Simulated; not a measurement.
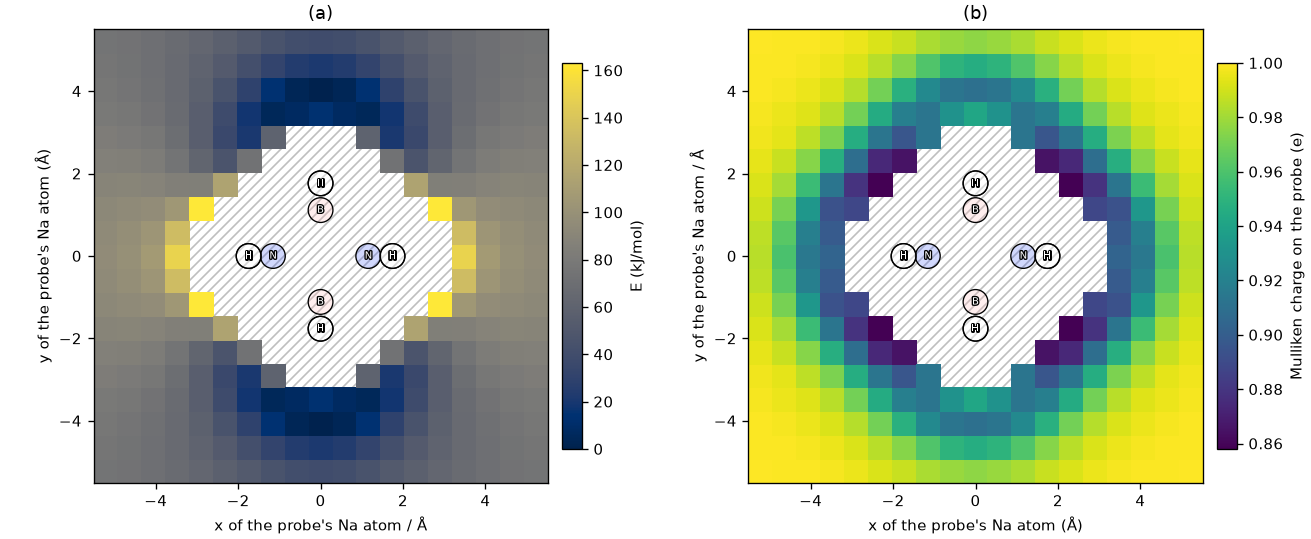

B₂H₈N₂ (SMILES [BH2-]1[NH2+][BH2-][NH2+]1) with the probe Na+. The probe is moved over the molecule's main plane. The first coordinate is: x of the probe's Na atom; the second: y of the probe's Na atom. Nothing is relaxed (molecule and probe rigid). The scan uses a 19 × 19 grid; 74 points were computed and 206 follow by symmetry. At 81 points there is no value (left out of the scan, as a rule where atoms come close). Energies: kJ/mol, counted from the lowest grid point. These are results of an electronic-structure code, RHF/def2-SVP, not measurements.

Panel (a) is the energy; panel (b) is the computed Mulliken charge on the probe, in e.

In the figure: one coloured cell a grid point, labelled circles for the molecule's atoms, projected on the plane, hatched blanks where no value was computed.

How does the Mulliken charge on the probe vary over the map, and what is it at the lowest grid point?

Leaving out the highest fifth of the energies, it runs from 0.86 e at x of the probe's Na atom = −1.74 Å, y of the probe's Na atom = −2.32 Å [nearest 1 B at 2.12 Å and 2 H at 2.09 Å] to 1.00 e at x of the probe's Na atom = −5.22 Å, y of the probe's Na atom = −5.22 Å. At the lowest grid point, x of the probe's Na atom = 0.00 Å, y of the probe's Na atom = −4.06 Å [nearest 2 H at 2.51 Å], it is 0.91 e.

Timing: the run behind this (13 atoms in its input) took 5.5 min of wall time on one thread of Arm Neoverse N1. Launch command: `dft run input.yaml --threads 1 --pin off --max-ram 2560MiB --backend cpu --events-out ev --progress --plain --runs-dir out`. The host was shared, and the program was a development build.
